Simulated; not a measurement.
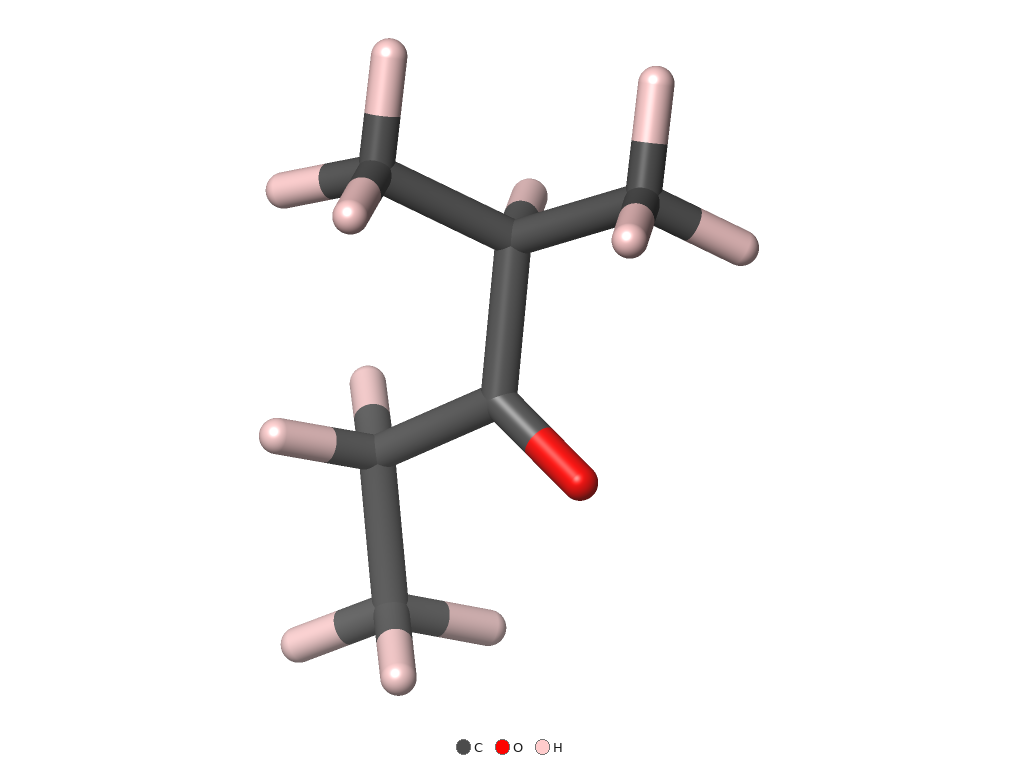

The structure as it stands in the input.

The calculation was set up as follows.

```yaml
crystal:
  periodic: [false, false, false]
  atoms:
    - {symbol: C, position_ang: [2.251828, -1.562902, 0.735452]}
    - {symbol: C, position_ang: [1.407687, -0.620167, -0.096715]}
    - {symbol: C, position_ang: [0.054494, -0.327681, 0.514639]}
    - {symbol: O, position_ang: [-0.384487, -1.001255, 1.414363]}
    - {symbol: C, position_ang: [-0.721332, 0.850151, -0.052802]}
    - {symbol: C, position_ang: [-0.935675, 0.696309, -1.558614]}
    - {symbol: C, position_ang: [-2.030792, 1.059396, 0.682769]}
    - {symbol: H, position_ang: [1.728948, -2.504866, 0.902415]}
    - {symbol: H, position_ang: [3.200616, -1.774236, 0.238759]}
    - {symbol: H, position_ang: [2.466148, -1.134481, 1.716325]}
    - {symbol: H, position_ang: [1.224533, -1.046539, -1.090724]}
    - {symbol: H, position_ang: [1.922320, 0.329060, -0.283074]}
    - {symbol: H, position_ang: [-0.076669, 1.727362, 0.101099]}
    - {symbol: H, position_ang: [0.004553, 0.641790, -2.109727]}
    - {symbol: H, position_ang: [-1.512060, -0.207298, -1.776115]}
    - {symbol: H, position_ang: [-1.497924, 1.549004, -1.944995]}
    - {symbol: H, position_ang: [-1.870500, 1.172169, 1.755363]}
    - {symbol: H, position_ang: [-2.693521, 0.202700, 0.542990]}
    - {symbol: H, position_ang: [-2.538178, 1.951492, 0.308600]}
basis:
  gaussian: {orbitals: "6-31G*"}
hamiltonian: {xc: {name: revPBE}, dispersion: d4}
md: {timestep: 1 fs, n_steps: 20, ensemble: nve, temperature: 700, initial_velocities: maxwell_boltzmann, seed: 274}
```

Command:

```sh
dft run in.yaml --threads 2 --pin off --events-out ev --progress --plain --max-ram 32768MiB --backend cpu
```

Result (its end):

```
mean field -8461.52161148 eV, -310.9551837966 hartree, gradient 2.2e-5 eV, S^2 0.000000; 0 other end points of the search recorded, 0 dependent functions left out
the calculation of the forces begins
reference -8461.52164447 eV, -310.9551850087 hartree; 28, 28 occupied and 101, 101 virtual orbitals, 1665 factors
1665 factors; their error is unknown
mean field -8461.52161148 eV, -310.9551837966 hartree, gradient 2.2e-5 eV, S^2 0.000000; 1 other end points of the search recorded, 0 dependent functions left out
the calculation of the forces begins
reference -8461.52164447 eV, -310.9551850087 hartree; 28, 28 occupied and 101, 101 virtual orbitals, 1665 factors
md step    20: t =    20.00 fs  T =   268.4 K  F+E_penalty+E_count = -8462.81482635 eV  E_kin = 0.589712 eV  conserved = -8462.22511395 eV  (51 SCF iters, 5 dispersion substeps)
Total energy: -8462.81485933 eV, -311.0027097785 hartree
Atom 0 at     2.346428    -1.662660     0.765136 Å, force     0.464167     0.464825    -2.297583 eV/Å
Atom 1 at     1.541945    -0.655092    -0.093396 Å, force    -2.124650     0.026915    -0.818068 eV/Å
Atom 2 at     0.069110    -0.296660     0.554658 Å, force     1.208983     0.077467    -1.523540 eV/Å
Atom 3 at    -0.403540    -1.076628     1.351599 Å, force    -0.615614    -0.269395     0.722407 eV/Å
Atom 4 at    -0.721754     0.973367    -0.036195 Å, force    -1.790718    -2.238198     0.504175 eV/Å
Atom 5 at    -1.010596     0.702987    -1.556039 Å, force     1.823498     1.027712     1.720483 eV/Å
Atom 6 at    -2.156001     1.141862     0.666964 Å, force    -0.223245    -0.043092    -0.154762 eV/Å
Atom 7 at     1.682091    -2.457303     1.017498 Å, force    -0.600083    -0.913896     0.763073 eV/Å
Atom 8 at     3.218997    -2.109449     0.207100 Å, force    -0.617701     0.371397     0.111162 eV/Å
Atom 9 at     2.771378    -1.152759     1.603646 Å, force     0.146327     0.316203     1.167602 eV/Å
Atom 10 at     1.257885    -1.032525    -1.179211 Å, force     0.711598     0.505556     1.777854 eV/Å
Atom 11 at     2.026887     0.314073    -0.195410 Å, force     0.517651     0.334448    -0.338341 eV/Å
Atom 12 at    -0.077214     1.798665     0.153931 Å, force     0.657348     1.306215    -0.135405 eV/Å
Atom 13 at    -0.089517     0.829207    -2.109542 Å, force     0.531916    -0.391577    -0.628132 eV/Å
Atom 14 at    -1.438868    -0.262074    -1.636641 Å, force    -0.548273    -1.372453    -0.459484 eV/Å
Atom 15 at    -1.680365     1.450896    -1.896944 Å, force    -1.043022     0.929047    -0.575814 eV/Å
Atom 16 at    -2.122824     1.950543     1.514132 Å, force    -0.335379    -1.149647    -1.536163 eV/Å
Atom 17 at    -2.409699     0.142043     1.157757 Å, force     0.157160     1.040626    -0.422666 eV/Å
Atom 18 at    -2.989514     1.335971    -0.189563 Å, force     1.680036    -0.022153     2.123202 eV/Å
Dipole moment:     0.179612     0.276032    -0.333142 e Å
```

The calculation finished and met its thresholds.

The calculation behind this (19 atoms in its input) needed 52 s of wall time on 2 threads of AMD EPYC 7R13. The host was shared with other jobs. The program was a development build.
